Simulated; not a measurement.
# Run report: BSiH6O2F, molecular dynamics (part 1 of 4)

- system: BSiH6O2F
- method: RKS B3LYP/def2-SVP

It belongs to a series of runs on one base structure; here: dynamics from the highest image of the converged band. Figures and captions count atoms from 1; the log counts them from 0 in places.

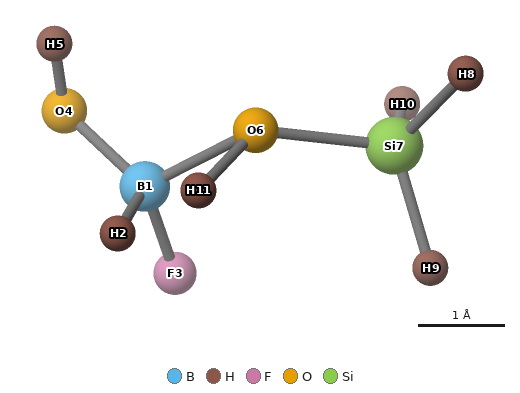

The starting structure (ball-and-stick view, seen at a tilt; atoms are numbered from 1 in the order of the input).

**Input**
```yaml
crystal:
  periodic: [false, false, false]
  atoms:
    - { symbol: B, position_ang: [-0.039519, 0.284466, -0.001107] }
    - { symbol: H, position_ang: [0.377169, -0.968996, 0.469654] }
    - { symbol: F, position_ang: [1.00656, 0.865656, -0.631069] }
    - { symbol: O, position_ang: [-1.228574, 0.253989, -0.681282] }
    - { symbol: H, position_ang: [-1.977624, -0.033854, -0.148844] }
    - { symbol: O, position_ang: [-0.122255, 0.776534, 1.50957] }
    - { symbol: Si, position_ang: [0.656543, 2.141224, 2.180518] }
    - { symbol: H, position_ang: [0.230597, 2.208851, 3.602442] }
    - { symbol: H, position_ang: [2.132523, 1.984209, 2.098017] }
    - { symbol: H, position_ang: [0.205951, 3.346059, 1.440138] }
    - { symbol: H, position_ang: [0.283928, -0.341838, 1.334864] }
basis:
  gaussian: { orbitals: def2-SVP }
hamiltonian:
  xc: b3lyp
md:
  timestep: 0.5
  n_steps: 138
  ensemble: nve
  temperature: 100.0
  initial_velocities: maxwell_boltzmann
  seed: 2304
```

Run on 2 threads of Arm Neoverse V1, 24 GiB of memory available, shared host.

Launched with:
```bash
dft run input.yaml --threads 2 --pin off --max-ram 3072MiB --backend cpu --events-out ev --progress --plain --runs-dir out
```

**Output**
```
Engine: dft, aarch64-unknown-linux-gnu
Functional definition: B3LYP
  parameter a0 = 0.2
  parameter ax = 0.72
  parameter ac = 0.81
  exchange = (1 - a0 - ax)*slater_x + ax*b88_x + a0*exact_x
  correlation = (1 - ac)*vwn_rpa_c + ac*lyp_c
1088 factors; integrals over basis functions are off by at most 3.6e-4 eV
mean field evaluation 1: about -15450.6790 eV, gradient 6.4e1 eV
mean field evaluation 2: about -15439.3052 eV, gradient 1.0e2 eV
mean field evaluation 4: about -15457.5660 eV, gradient 5.2e0 eV
mean field evaluation 8: about -15457.6409 eV, gradient 4.8e-2 eV
mean field -15457.64091077 eV, -568.0578259053 hartree, gradient 3.7e-5 eV, S^2 0.000000; 0 other end points of the search recorded, 0 dependent functions left out
the calculation of the forces begins
reference -15457.64117033 eV, -568.0578354442 hartree; 25, 25 occupied and 79, 79 virtual orbitals, 1088 factors
md step     0: t =     0.00 fs  T =   100.0 K  F+E_penalty+E_count = -15457.64091077 eV  E_kin = 0.116334 eV  conserved = -15457.52457677 eV  (25 SCF iters)
these checks for a lower state are left out or cut short: starts, cluster_reference, orbital_swaps, neighbouring_geometries, increment
1088 factors; integrals over basis functions are off by at most 3.7e-4 eV
mean field evaluation 16: about -15457.6065 eV, gradient 6.3e-1 eV
mean field -15457.63989014 eV, -568.0577883981 hartree, gradient 2.6e-5 eV, S^2 0.000000; 0 other end points of the search recorded, 0 dependent functions left out
the calculation of the forces begins
reference -15457.64014985 eV, -568.0577979420 hartree; 25, 25 occupied and 79, 79 virtual orbitals, 1088 factors
md step     1: t =     0.50 fs  T =    99.1 K  F+E_penalty+E_count = -15457.63989014 eV  E_kin = 0.115332 eV  conserved = -15457.52455823 eV  (30 SCF iters)
[... from here on the SCF iterations and repeated set-up lines of each step are left out, up to the last step ...]
md step     2: t =     1.00 fs  T =    96.8 K  F+E_penalty+E_count = -15457.63709795 eV  E_kin = 0.112583 eV  conserved = -15457.52451506 eV  (31 SCF iters)
md step     3: t =     1.50 fs  T =    93.5 K  F+E_penalty+E_count = -15457.63319704 eV  E_kin = 0.108732 eV  conserved = -15457.52446541 eV  (30 SCF iters)
md step     4: t =     2.00 fs  T =    89.9 K  F+E_penalty+E_count = -15457.62895808 eV  E_kin = 0.104531 eV  conserved = -15457.52442677 eV  (30 SCF iters)
md step     5: t =     2.50 fs  T =    86.5 K  F+E_penalty+E_count = -15457.62498391 eV  E_kin = 0.100574 eV  conserved = -15457.52440977 eV  (31 SCF iters)
md step     6: t =     3.00 fs  T =    83.5 K  F+E_penalty+E_count = -15457.62154247 eV  E_kin = 0.097128 eV  conserved = -15457.52441436 eV  (31 SCF iters)
md step     7: t =     3.50 fs  T =    80.9 K  F+E_penalty+E_count = -15457.61856672 eV  E_kin = 0.094136 eV  conserved = -15457.52443025 eV  (30 SCF iters)
md step     8: t =     4.00 fs  T =    78.5 K  F+E_penalty+E_count = -15457.61581580 eV  E_kin = 0.091375 eV  conserved = -15457.52444105 eV  (31 SCF iters)
md step     9: t =     4.50 fs  T =    76.2 K  F+E_penalty+E_count = -15457.61313255 eV  E_kin = 0.088701 eV  conserved = -15457.52443138 eV  (30 SCF iters)
md step    10: t =     5.00 fs  T =    74.2 K  F+E_penalty+E_count = -15457.61068370 eV  E_kin = 0.086289 eV  conserved = -15457.52439514 eV  (30 SCF iters)
md step    11: t =     5.50 fs  T =    72.8 K  F+E_penalty+E_count = -15457.60905463 eV  E_kin = 0.084715 eV  conserved = -15457.52433970 eV  (30 SCF iters)
md step    12: t =     6.00 fs  T =    72.9 K  F+E_penalty+E_count = -15457.60912614 eV  E_kin = 0.084841 eV  conserved = -15457.52428526 eV  (30 SCF iters)
md step    13: t =     6.50 fs  T =    75.2 K  F+E_penalty+E_count = -15457.61176982 eV  E_kin = 0.087517 eV  conserved = -15457.52425280 eV  (30 SCF iters)
md step    14: t =     7.00 fs  T =    80.2 K  F+E_penalty+E_count = -15457.61753277 eV  E_kin = 0.093281 eV  conserved = -15457.52425144 eV  (30 SCF iters)
md step    15: t =     7.50 fs  T =    87.9 K  F+E_penalty+E_count = -15457.62650510 eV  E_kin = 0.102233 eV  conserved = -15457.52427252 eV  (30 SCF iters)
md step    16: t =     8.00 fs  T =    98.1 K  F+E_penalty+E_count = -15457.63845729 eV  E_kin = 0.114161 eV  conserved = -15457.52429623 eV  (26 SCF iters)
md step    17: t =     8.50 fs  T =   110.8 K  F+E_penalty+E_count = -15457.65315556 eV  E_kin = 0.128852 eV  conserved = -15457.52430340 eV  (31 SCF iters)
md step    18: t =     9.00 fs  T =   125.8 K  F+E_penalty+E_count = -15457.67066706 eV  E_kin = 0.146381 eV  conserved = -15457.52428594 eV  (31 SCF iters)
md step    19: t =     9.50 fs  T =   143.8 K  F+E_penalty+E_count = -15457.69150167 eV  E_kin = 0.167254 eV  conserved = -15457.52424730 eV  (31 SCF iters)
md step    20: t =    10.00 fs  T =   165.4 K  F+E_penalty+E_count = -15457.71657033 eV  E_kin = 0.192374 eV  conserved = -15457.52419618 eV  (31 SCF iters)
md step    21: t =    10.50 fs  T =   191.6 K  F+E_penalty+E_count = -15457.74704573 eV  E_kin = 0.222906 eV  conserved = -15457.52413973 eV  (31 SCF iters)
md step    22: t =    11.00 fs  T =   223.6 K  F+E_penalty+E_count = -15457.78422534 eV  E_kin = 0.260143 eV  conserved = -15457.52408209 eV  (31 SCF iters)
md step    23: t =    11.50 fs  T =   262.5 K  F+E_penalty+E_count = -15457.82941894 eV  E_kin = 0.305389 eV  conserved = -15457.52403017 eV  (31 SCF iters)
md step    24: t =    12.00 fs  T =   309.3 K  F+E_penalty+E_count = -15457.88378497 eV  E_kin = 0.359784 eV  conserved = -15457.52400112 eV  (30 SCF iters)
md step    25: t =    12.50 fs  T =   364.5 K  F+E_penalty+E_count = -15457.94803018 eV  E_kin = 0.424011 eV  conserved = -15457.52401909 eV  (30 SCF iters)
md step    26: t =    13.00 fs  T =   428.0 K  F+E_penalty+E_count = -15458.02203759 eV  E_kin = 0.497940 eV  conserved = -15457.52409737 eV  (30 SCF iters)
md step    27: t =    13.50 fs  T =   499.0 K  F+E_penalty+E_count = -15458.10468768 eV  E_kin = 0.580468 eV  conserved = -15457.52422007 eV  (30 SCF iters)
md step    28: t =    14.00 fs  T =   575.7 K  F+E_penalty+E_count = -15458.19413186 eV  E_kin = 0.669787 eV  conserved = -15457.52434442 eV  (30 SCF iters)
md step    29: t =    14.50 fs  T =   656.8 K  F+E_penalty+E_count = -15458.28846086 eV  E_kin = 0.764033 eV  conserved = -15457.52442777 eV  (30 SCF iters)
md step    30: t =    15.00 fs  T =   740.9 K  F+E_penalty+E_count = -15458.38635978 eV  E_kin = 0.861901 eV  conserved = -15457.52445913 eV  (29 SCF iters)
md step    31: t =    15.50 fs  T =   827.7 K  F+E_penalty+E_count = -15458.48731875 eV  E_kin = 0.962858 eV  conserved = -15457.52446050 eV  (29 SCF iters)
md step    32: t =    16.00 fs  T =   917.1 K  F+E_penalty+E_count = -15458.59132304 eV  E_kin = 1.066851 eV  conserved = -15457.52447209 eV  (29 SCF iters)
md step    33: t =    16.50 fs  T =  1008.9 K  F+E_penalty+E_count = -15458.69824933 eV  E_kin = 1.173716 eV  conserved = -15457.52453284 eV  (29 SCF iters)
md step    34: t =    17.00 fs  T =  1102.5 K  F+E_penalty+E_count = -15458.80727534 eV  E_kin = 1.282611 eV  conserved = -15457.52466461 eV  (26 SCF iters)
md step    35: t =    17.50 fs  T =  1196.3 K  F+E_penalty+E_count = -15458.91653781 eV  E_kin = 1.391674 eV  conserved = -15457.52486417 eV  (30 SCF iters)
md step    36: t =    18.00 fs  T =  1287.8 K  F+E_penalty+E_count = -15459.02319703 eV  E_kin = 1.498102 eV  conserved = -15457.52509472 eV  (29 SCF iters)
md step    37: t =    18.50 fs  T =  1374.3 K  F+E_penalty+E_count = -15459.12402137 eV  E_kin = 1.598733 eV  conserved = -15457.52528802 eV  (29 SCF iters)
md step    38: t =    19.00 fs  T =  1453.6 K  F+E_penalty+E_count = -15459.21640595 eV  E_kin = 1.691027 eV  conserved = -15457.52537850 eV  (30 SCF iters)
md step    39: t =    19.50 fs  T =  1524.9 K  F+E_penalty+E_count = -15459.29930307 eV  E_kin = 1.773942 eV  conserved = -15457.52536145 eV  (29 SCF iters)
md step    40: t =    20.00 fs  T =  1588.4 K  F+E_penalty+E_count = -15459.37320910 eV  E_kin = 1.847882 eV  conserved = -15457.52532672 eV  (29 SCF iters)
md step    41: t =    20.50 fs  T =  1644.7 K  F+E_penalty+E_count = -15459.43878073 eV  E_kin = 1.913380 eV  conserved = -15457.52540038 eV  (29 SCF iters)
md step    42: t =    21.00 fs  T =  1692.9 K  F+E_penalty+E_count = -15459.49499213 eV  E_kin = 1.969372 eV  conserved = -15457.52562001 eV  (29 SCF iters)
md step    43: t =    21.50 fs  T =  1730.2 K  F+E_penalty+E_count = -15459.53864805 eV  E_kin = 2.012775 eV  conserved = -15457.52587335 eV  (29 SCF iters)
md step    44: t =    22.00 fs  T =  1753.6 K  F+E_penalty+E_count = -15459.56604468 eV  E_kin = 2.040048 eV  conserved = -15457.52599704 eV  (28 SCF iters)
md step    45: t =    22.50 fs  T =  1761.8 K  F+E_penalty+E_count = -15459.57543051 eV  E_kin = 2.049526 eV  conserved = -15457.52590447 eV  (29 SCF iters)
md step    46: t =    23.00 fs  T =  1755.9 K  F+E_penalty+E_count = -15459.56833122 eV  E_kin = 2.042695 eV  conserved = -15457.52563670 eV  (29 SCF iters)
md step    47: t =    23.50 fs  T =  1739.5 K  F+E_penalty+E_count = -15459.54898633 eV  E_kin = 2.023681 eV  conserved = -15457.52530506 eV  (29 SCF iters)
md step    48: t =    24.00 fs  T =  1717.1 K  F+E_penalty+E_count = -15459.52263729 eV  E_kin = 1.997616 eV  conserved = -15457.52502112 eV  (30 SCF iters)
md step    49: t =    24.50 fs  T =  1692.5 K  F+E_penalty+E_count = -15459.49377821 eV  E_kin = 1.968930 eV  conserved = -15457.52484847 eV  (30 SCF iters)
md step    50: t =    25.00 fs  T =  1667.9 K  F+E_penalty+E_count = -15459.46512066 eV  E_kin = 1.940324 eV  conserved = -15457.52479624 eV  (30 SCF iters)
md step    51: t =    25.50 fs  T =  1644.1 K  F+E_penalty+E_count = -15459.43747215 eV  E_kin = 1.912653 eV  conserved = -15457.52481910 eV  (30 SCF iters)
md step    52: t =    26.00 fs  T =  1620.9 K  F+E_penalty+E_count = -15459.41048762 eV  E_kin = 1.885658 eV  conserved = -15457.52482984 eV  (26 SCF iters)
md step    53: t =    26.50 fs  T =  1598.2 K  F+E_penalty+E_count = -15459.38396358 eV  E_kin = 1.859197 eV  conserved = -15457.52476673 eV  (30 SCF iters)
md step    54: t =    27.00 fs  T =  1576.7 K  F+E_penalty+E_count = -15459.35883393 eV  E_kin = 1.834207 eV  conserved = -15457.52462699 eV  (30 SCF iters)
md step    55: t =    27.50 fs  T =  1558.2 K  F+E_penalty+E_count = -15459.33719070 eV  E_kin = 1.812700 eV  conserved = -15457.52449053 eV  (30 SCF iters)
md step    56: t =    28.00 fs  T =  1544.2 K  F+E_penalty+E_count = -15459.32096823 eV  E_kin = 1.796469 eV  conserved = -15457.52449936 eV  (31 SCF iters)
md step    57: t =    28.50 fs  T =  1534.5 K  F+E_penalty+E_count = -15459.30989141 eV  E_kin = 1.785179 eV  conserved = -15457.52471256 eV  (29 SCF iters)
md step    58: t =    29.00 fs  T =  1526.3 K  F+E_penalty+E_count = -15459.30060137 eV  E_kin = 1.775562 eV  conserved = -15457.52503915 eV  (29 SCF iters)
md step    59: t =    29.50 fs  T =  1515.2 K  F+E_penalty+E_count = -15459.28801746 eV  E_kin = 1.762714 eV  conserved = -15457.52530370 eV  (29 SCF iters)
md step    60: t =    30.00 fs  T =  1497.9 K  F+E_penalty+E_count = -15459.26792902 eV  E_kin = 1.742540 eV  conserved = -15457.52538945 eV  (29 SCF iters)
md step    61: t =    30.50 fs  T =  1473.0 K  F+E_penalty+E_count = -15459.23883934 eV  E_kin = 1.713552 eV  conserved = -15457.52528736 eV  (29 SCF iters)
md step    62: t =    31.00 fs  T =  1441.6 K  F+E_penalty+E_count = -15459.20216078 eV  E_kin = 1.677086 eV  conserved = -15457.52507510 eV  (29 SCF iters)
md step    63: t =    31.50 fs  T =  1406.5 K  F+E_penalty+E_count = -15459.16105643 eV  E_kin = 1.636202 eV  conserved = -15457.52485470 eV  (29 SCF iters)
md step    64: t =    32.00 fs  T =  1370.3 K  F+E_penalty+E_count = -15459.11881800 eV  E_kin = 1.594106 eV  conserved = -15457.52471223 eV  (30 SCF iters)
md step    65: t =    32.50 fs  T =  1334.8 K  F+E_penalty+E_count = -15459.07751904 eV  E_kin = 1.552834 eV  conserved = -15457.52468506 eV  (30 SCF iters)
md step    66: t =    33.00 fs  T =  1300.3 K  F+E_penalty+E_count = -15459.03745385 eV  E_kin = 1.512711 eV  conserved = -15457.52474288 eV  (30 SCF iters)
md step    67: t =    33.50 fs  T =  1266.0 K  F+E_penalty+E_count = -15458.99763358 eV  E_kin = 1.472836 eV  conserved = -15457.52479768 eV  (30 SCF iters)
md step    68: t =    34.00 fs  T =  1231.3 K  F+E_penalty+E_count = -15458.95716049 eV  E_kin = 1.432412 eV  conserved = -15457.52474842 eV  (30 SCF iters)
md step    69: t =    34.50 fs  T =  1196.8 K  F+E_penalty+E_count = -15458.91677821 eV  E_kin = 1.392232 eV  conserved = -15457.52454582 eV  (30 SCF iters)
md step    70: t =    35.00 fs  T =  1165.0 K  F+E_penalty+E_count = -15458.87955849 eV  E_kin = 1.355303 eV  conserved = -15457.52425514 eV  (27 SCF iters)
md step    71: t =    35.50 fs  T =  1139.7 K  F+E_penalty+E_count = -15458.84988825 eV  E_kin = 1.325860 eV  conserved = -15457.52402859 eV  (30 SCF iters)
md step    72: t =    36.00 fs  T =  1123.7 K  F+E_penalty+E_count = -15458.83120173 eV  E_kin = 1.307217 eV  conserved = -15457.52398454 eV  (30 SCF iters)
md step    73: t =    36.50 fs  T =  1117.6 K  F+E_penalty+E_count = -15458.82423052 eV  E_kin = 1.300126 eV  conserved = -15457.52410459 eV  (30 SCF iters)
md step    74: t =    37.00 fs  T =  1120.0 K  F+E_penalty+E_count = -15458.82725467 eV  E_kin = 1.302994 eV  conserved = -15457.52426031 eV  (30 SCF iters)
md step    75: t =    37.50 fs  T =  1129.2 K  F+E_penalty+E_count = -15458.83797473 eV  E_kin = 1.313640 eV  conserved = -15457.52433505 eV  (30 SCF iters)
md step    76: t =    38.00 fs  T =  1144.1 K  F+E_penalty+E_count = -15458.85527705 eV  E_kin = 1.330975 eV  conserved = -15457.52430158 eV  (30 SCF iters)
md step    77: t =    38.50 fs  T =  1165.2 K  F+E_penalty+E_count = -15458.87969914 eV  E_kin = 1.355491 eV  conserved = -15457.52420844 eV  (30 SCF iters)
md step    78: t =    39.00 fs  T =  1193.6 K  F+E_penalty+E_count = -15458.91270647 eV  E_kin = 1.388575 eV  conserved = -15457.52413115 eV  (30 SCF iters)
md step    79: t =    39.50 fs  T =  1230.4 K  F+E_penalty+E_count = -15458.95551731 eV  E_kin = 1.431385 eV  conserved = -15457.52413192 eV  (30 SCF iters)
md step    80: t =    40.00 fs  T =  1275.5 K  F+E_penalty+E_count = -15459.00810404 eV  E_kin = 1.483862 eV  conserved = -15457.52424229 eV  (30 SCF iters)
md step    81: t =    40.50 fs  T =  1327.4 K  F+E_penalty+E_count = -15459.06869389 eV  E_kin = 1.544242 eV  conserved = -15457.52445154 eV  (30 SCF iters)
md step    82: t =    41.00 fs  T =  1383.3 K  F+E_penalty+E_count = -15459.13395766 eV  E_kin = 1.609254 eV  conserved = -15457.52470320 eV  (30 SCF iters)
md step    83: t =    41.50 fs  T =  1439.8 K  F+E_penalty+E_count = -15459.19993580 eV  E_kin = 1.675028 eV  conserved = -15457.52490772 eV  (28 SCF iters)
md step    84: t =    42.00 fs  T =  1494.3 K  F+E_penalty+E_count = -15459.26342482 eV  E_kin = 1.738432 eV  conserved = -15457.52499313 eV  (29 SCF iters)
md step    85: t =    42.50 fs  T =  1545.6 K  F+E_penalty+E_count = -15459.32303648 eV  E_kin = 1.798065 eV  conserved = -15457.52497146 eV  (29 SCF iters)
md step    86: t =    43.00 fs  T =  1593.7 K  F+E_penalty+E_count = -15459.37898679 eV  E_kin = 1.854038 eV  conserved = -15457.52494830 eV  (29 SCF iters)
md step    87: t =    43.50 fs  T =  1638.8 K  F+E_penalty+E_count = -15459.43153530 eV  E_kin = 1.906504 eV  conserved = -15457.52503164 eV  (29 SCF iters)
md step    88: t =    44.00 fs  T =  1679.8 K  F+E_penalty+E_count = -15459.47941846 eV  E_kin = 1.954198 eV  conserved = -15457.52522031 eV  (29 SCF iters)
md step    89: t =    44.50 fs  T =  1714.4 K  F+E_penalty+E_count = -15459.51986167 eV  E_kin = 1.994459 eV  conserved = -15457.52540243 eV  (25 SCF iters)
md step    90: t =    45.00 fs  T =  1740.5 K  F+E_penalty+E_count = -15459.55020215 eV  E_kin = 2.024739 eV  conserved = -15457.52546266 eV  (29 SCF iters)
md step    91: t =    45.50 fs  T =  1757.2 K  F+E_penalty+E_count = -15459.56960323 eV  E_kin = 2.044232 eV  conserved = -15457.52537128 eV  (29 SCF iters)
```
